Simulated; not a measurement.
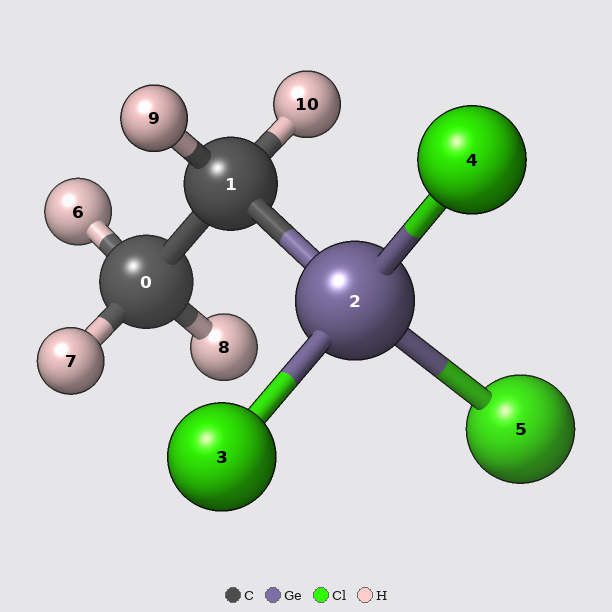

The picture shows the input geometry. Atoms are numbered from 0, in the order of the input.

Input:

```yaml
crystal:
  periodic: [false, false, false]
  atoms:
    - {symbol: C, position_ang: [0.109431, -1.115502, 0.993101]}
    - {symbol: C, position_ang: [0.620891, -0.426375, -0.261601]}
    - {symbol: Ge, position_ang: [-0.397402, 1.159796, -0.711444]}
    - {symbol: Cl, position_ang: [-2.457295, 0.689335, -1.046439]}
    - {symbol: Cl, position_ang: [0.344600, 2.104405, -2.478193]}
    - {symbol: Cl, position_ang: [-0.325891, 2.599012, 0.869853]}
    - {symbol: H, position_ang: [0.710974, -2.000540, 1.211518]}
    - {symbol: H, position_ang: [-0.927307, -1.437469, 0.877940]}
    - {symbol: H, position_ang: [0.160942, -0.455338, 1.861044]}
    - {symbol: H, position_ang: [0.568356, -1.076512, -1.138447]}
    - {symbol: H, position_ang: [1.657900, -0.097811, -0.156631]}
basis:
  gaussian: {orbitals: "6-31G*"}
hamiltonian: {xc: {name: PBE}}
md: {timestep: 2 fs, n_steps: 50, ensemble: nve, temperature: 300, initial_velocities: maxwell_boltzmann, seed: 253}
```

Command:

```sh
dft run in.yaml --threads 4 --pin off --events-out ev --progress --plain --max-ram 11315MiB
```

What the program printed (its end):

```
mean field -96209.53876431 eV, -3535.6353364208 hartree, gradient 3.2e-5 eV, S^2 0.000000; 1 other end points of the search recorded, 0 dependent functions left out
the calculation of the forces begins
reference -96209.53879838 eV, -3535.6353376729 hartree; 50, 50 occupied and 82, 82 virtual orbitals, 1594 factors
md step    50: t =   100.00 fs  T =    69.7 K  F+E_penalty+E_count = -96209.53876431 eV  E_kin = 0.081069 eV  conserved = -96209.45769515 eV  (30 SCF iters)
Total energy: -96209.53879838 eV, -3535.6353376729 hartree
Atom 0 at     0.327446    -1.085238     1.085054 Å, force    -1.271871     0.529049     0.798776 eV/Å
Atom 1 at     0.546402    -0.535849    -0.322465 Å, force    -0.894536     0.338747     0.121411 eV/Å
Atom 2 at    -0.430573     1.179959    -0.718425 Å, force    -0.102529    -2.045982     1.779530 eV/Å
Atom 3 at    -2.484923     0.697394    -1.139073 Å, force    -0.545874    -0.020213     0.008694 eV/Å
Atom 4 at     0.343958     2.077389    -2.378328 Å, force     1.005500     1.184218    -2.255129 eV/Å
Atom 5 at    -0.284866     2.607384     0.860960 Å, force    -0.079772     0.468848     0.636295 eV/Å
Atom 6 at     0.935725    -1.976045     1.278350 Å, force     0.186689    -0.189550    -0.071749 eV/Å
Atom 7 at    -0.758924    -1.385659     1.224036 Å, force     0.892458     0.229507    -0.025037 eV/Å
Atom 8 at     0.562662    -0.329164     1.888365 Å, force    -0.090927    -0.485120    -0.553078 eV/Å
Atom 9 at     0.052569    -1.208063    -1.070968 Å, force     0.869454     0.205610     0.101899 eV/Å
Atom 10 at     1.610143    -0.305468    -0.473320 Å, force     0.031408    -0.215115    -0.541613 eV/Å
Dipole moment:     0.339090    -0.477437     0.112096 e Å
```

The calculation finished and met its thresholds.

The run behind this (11 atoms in its input) took 84 s (wall time) on 4 threads of Arm Neoverse V2. The host was shared, so the time is rough. The program was a development build.
